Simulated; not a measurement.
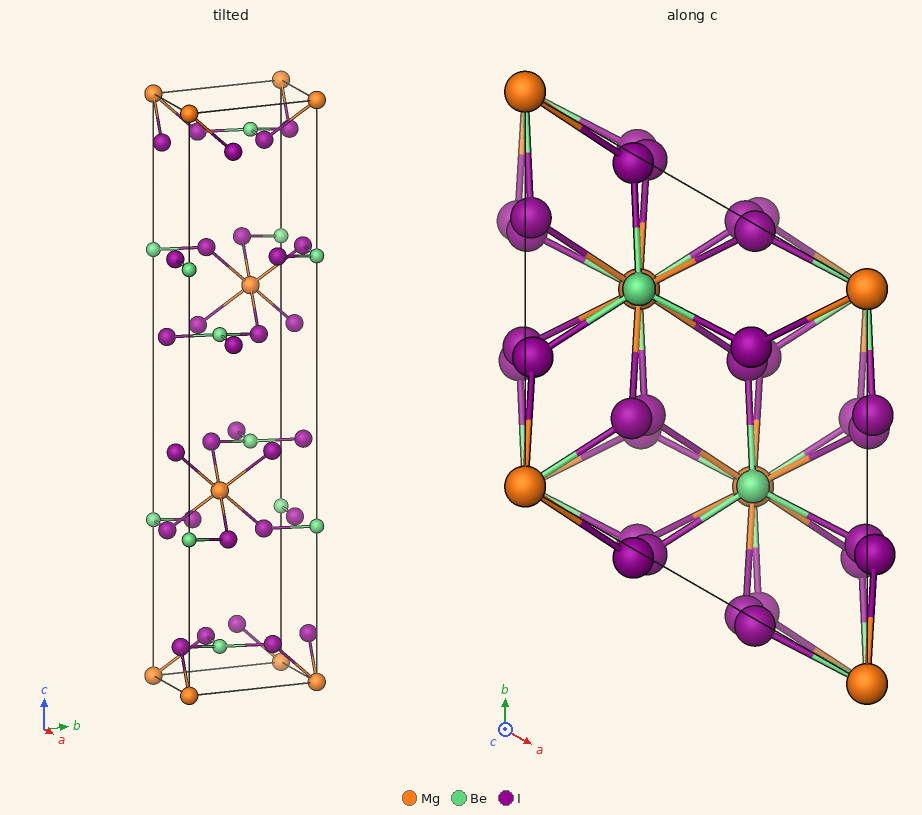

A ball-and-stick picture of a crystal structure, seen slightly off an axis and along the c axis. The conventional unit cell is drawn as a box.

MgBe₂I₆, space group R-3 (No. 148), a = 7.229 Å, b = 7.229 Å, c = 24.673 Å, α = 90.00°, β = 90.00°, γ = 120.00°. Starting structure: a structure type filled with these elements by a generator (whether the compound takes this form wasn't checked). Earlier steps of the study, as a rule a relaxation of our own, may have changed the cell and positions, so they can lie some per cent off the listed ones. The program was used for an electronic-structure calculation on it.

This one geometry was computed with an electronic-structure code (DFT, plane waves, PAW) at three levels of theory: r2SCAN, PBE and LDA.

### Which level gives the highest pressure at this volume, and what does that say about its equilibrium volume?

Highest: r2SCAN (-0.4 GPa) and PBE (0.0 GPa), which points to the largest equilibrium volume. Lowest, with the smallest volume: LDA (-1.8 GPa). Levels within 0.5 GPa of each other can't be told apart.

### How does the band gap change with the level of theory?

LDA: a gap of 3.16 eV, indirect; PBE: a gap of 3.30 eV, indirect; r2SCAN: a gap of 3.88 eV, indirect.

### Collect the results in a table.

| level | cutoff (eV) | k-mesh of the run's cell | gap (eV) | pressure (GPa) |
| --- | --- | --- | --- | --- |
| r2SCAN | 500 | 6×6×6 | 3.88 | -0.4 |
| PBE | 420 | 6×6×6 | 3.30 | 0.0 |
| LDA | 420 | 6×6×6 | 3.16 | -1.8 |

Gaps are taken on the k-mesh, the band path or extra points of each run.

Wall time of the runs with 9 atoms in the input: LDA single point, 2 min; PBE single point, 2 min; r2SCAN single point, 3.2 min. They ran on 4 threads of Arm Neoverse V2. Launch command: `dft run input.yaml --threads 4 --pin off --max-ram 8192MiB --backend cpu --events-out ev --progress --plain --runs-dir out`. The times give a sense of scale, and aren't a controlled comparison. The hosts were shared, so the times are rough. The program was a development build.
